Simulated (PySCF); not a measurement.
**C4H6F2O2Si: density, localisation and related maps**

Input file:

```
{"job": {"kind": "uv", "xc": "CAM-B3LYP", "basis": "def2-SVPD", "nstates": 8, "ntriplets": 3}, "charge": 0, "multiplicity": 1}
O     -1.064244    -0.276137     1.876377
C     -1.567606    -0.096558     0.803422
C     -0.775334    -0.073705    -0.472574
F     -1.626858    -0.219518    -1.546211
C     -0.059903     1.295632    -0.554649
O      1.011115     1.282683     0.332074
Si     1.610518    -0.198995     0.703008
C      0.324552    -1.125863    -0.397447
F      0.874194    -1.310933    -1.651720
H     -2.644965     0.101774     0.672745
H     -0.735279     2.115478    -0.291298
H      0.287542     1.432124    -1.585043
H      2.901804    -0.374080     0.050244
H      1.527494    -0.449448     2.124780
H     -0.067445    -2.094462    -0.085620
```

Command:

```sh
OMP_NUM_THREADS=1 python probes_run.py task.json out
```

Geometry: GFN2-xTB.

Method: CAM-B3LYP/def2-SVPD, SCF density, gas phase in PySCF.

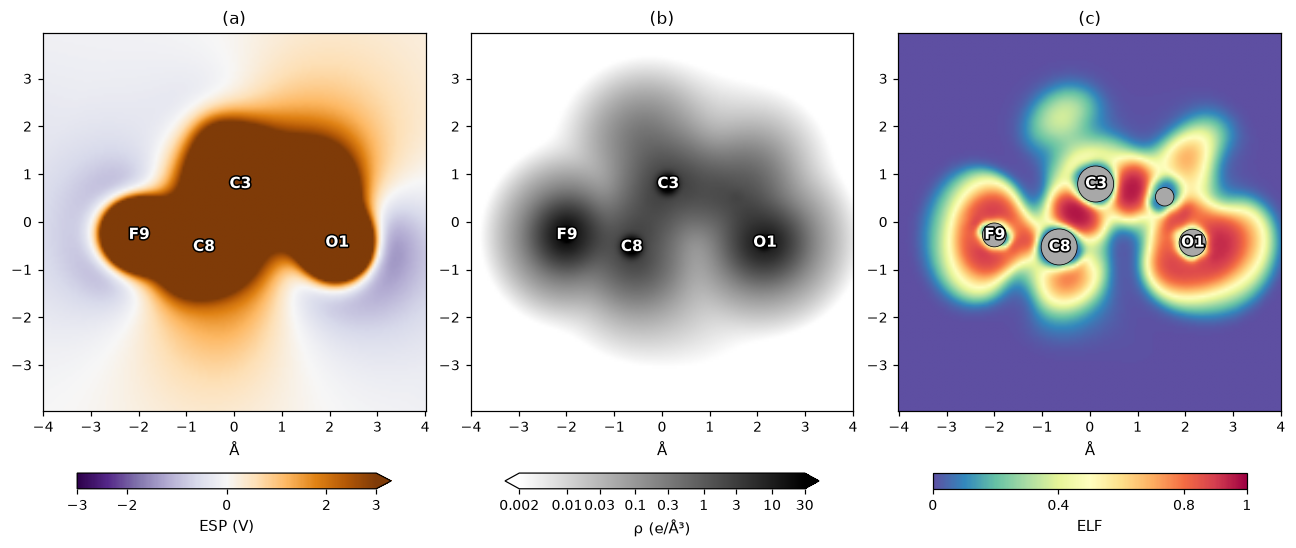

Figure 1. (a) electrostatic potential; (b) total electron density; (c) ELF on the plane of atoms C3, C8 and F9. Grey discs cover the atomic cores in the ELF map.

Question: Interpret the plot.

Answer:
- The plane passes through O, C and F nuclei.
- C–F (1.38 Å): ρ at the midpoint is about 2 e/Å³, with its minimum of 1.6 e/Å³ about 0.5 Å from C; the ELF peaks at about 0.85 between the atoms; a shared but strongly polarised pair.
- C–C (1.52 Å): the density is about 1.7 e/Å³ at the midpoint; the ELF peaks at about 0.95 between the atoms (a covalent bond).
- The ELF also peaks beside O1 and F9, away from the bonds: lone-pair regions.
- In this plane, outside the dense part of the molecule, the potential is most negative (−1.4 V) near O1.

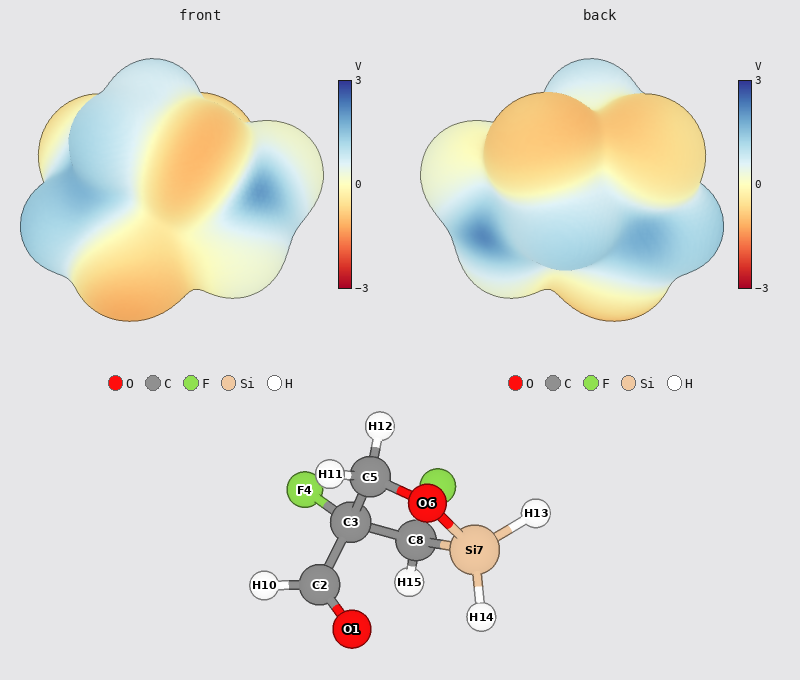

Figure 2. The electrostatic potential painted on the density surface at 0.002 e/bohr³, seen from the front and from behind; the colour scale runs from red (negative) to blue (positive). The bare structure is drawn below in the same view.

Question: Describe the electrostatic potential map.

Answer: The most negative region (about −1.1 V, or −25 kcal/mol for a unit charge) lies over O1, the most positive (about +1.9 V, or +44 kcal/mol for a unit charge) over Si7. O1 is a likely acceptor of a hydrogen bond.

Cost: the TDDFT CAM-B3LYP/def2-SVPD run behind this (15 atoms in its input) took 2.4 min on one thread of Arm Neoverse N1, with a peak memory of 1.1 GiB. The host was shared, so the time is rough.
